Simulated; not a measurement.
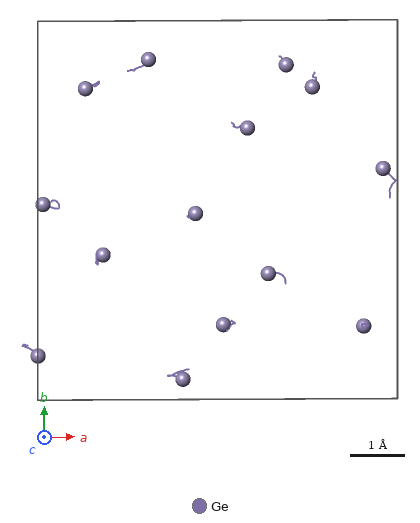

First-principles dynamics of an amorphous cell of composition Ge (14 atoms in the cell), 204 fs long. It starts from the last geometry of an earlier run, with fresh velocities. Lines trace each atom's path, in the colour of its element; spheres stand at the starting positions. Seen along the c axis in the simulation cell.

The calculation used DFT PBE, scalar-relativistic, plane waves, PAW. Set-up: plane-wave cutoff 420 eV; k-point mesh 1 × 1 × 1; Fermi-Dirac smearing 0.05 eV; volume 0.96 times that of the reference cell; set temperature 300 K; time step 3 fs.

Input
```yaml
crystal:
  lattice:
    - [6.678448, 0.021625, -0.150305]
    - [0.021625, 7.032622, -0.169154]
    - [-0.150305, -0.169154, 6.875297]
  atoms:
    - { symbol: Ge, position: [0.1325899618, 0.8217655478, 0.9014554738] }
    - { symbol: Ge, position: [0.5161658129, 0.1971377387, 0.8336836841] }
    - { symbol: Ge, position: [0.6905393264, 0.882313275, 0.679271573] }
    - { symbol: Ge, position: [0.0010473075, 0.1166646027, 0.5325985273] }
    - { symbol: Ge, position: [0.4037048675, 0.0534894491, 0.130038129] }
    - { symbol: Ge, position: [0.9061323698, 0.191889934, 0.8751480241] }
    - { symbol: Ge, position: [0.014786934, 0.5165423764, 0.768066232] }
    - { symbol: Ge, position: [0.9600312479, 0.6076454341, 0.3890127108] }
    - { symbol: Ge, position: [0.4387141307, 0.4907791525, 0.6270531803] }
    - { symbol: Ge, position: [0.1816938956, 0.3826612973, 0.1305769792] }
    - { symbol: Ge, position: [0.3078168385, 0.8982207793, 0.5470116574] }
    - { symbol: Ge, position: [0.5830267489, 0.7160975591, 0.35739468] }
    - { symbol: Ge, position: [0.6409798802, 0.3314678242, 0.3375181742] }
    - { symbol: Ge, position: [0.7633063681, 0.8237618628, 0.0350140737] }
  symmetry: { detect: false }
basis:
  ecutwfc: 420
  xc_grid: 1
kpoints:
  mp_grid: { grid: [1, 1, 1], shift: [0.25, 0.25, 0.25] }
hamiltonian:
  xc: pbe
scf:
  occupations: { method: fermi_dirac, width: 0.05 }
  lower_state_search: "off"
  convergence: { dr2_threshold: 1.0e-05 }
output:
  forces: true
  stress: true
md:
  timestep: 3.0
  n_steps: 68
  ensemble: nvt_langevin
  friction: 0.015
  temperature: 300.0
  initial_velocities: maxwell_boltzmann
  seed: 6094
```

Run as
```bash
dft run input.yaml --threads 2 --pin off --max-ram 5120MiB --backend cpu --events-out ev --progress --plain --runs-dir out
```

### Describe the motion.

Root-mean-square distances from the starting positions over the second half, with the common drift of all atoms taken out: Ge 0.28 Å. That is small against the typical shortest distance between atoms in the first frame, about 2.5 Å: the atoms vibrate about their sites and the arrangement holds. The mean temperature in the second half is 272 K (standard deviation 41 K). The potential energy still changes at the end, so equilibrium isn't shown. The potential energy in the second half lies on average 93.3 meV per atom below the first frame. The mean pressure there is −0.7 GPa.

Limits of the set-up: the periodic images lie only 6.7 Å apart, so the values are limited by the cell's size.

The run took 3.6 min on 2 threads of Intel(R) Xeon(R) Processor @ 2.50GHz (Skylake/Cascade Lake), on a shared host, peak memory 0.53 GiB.
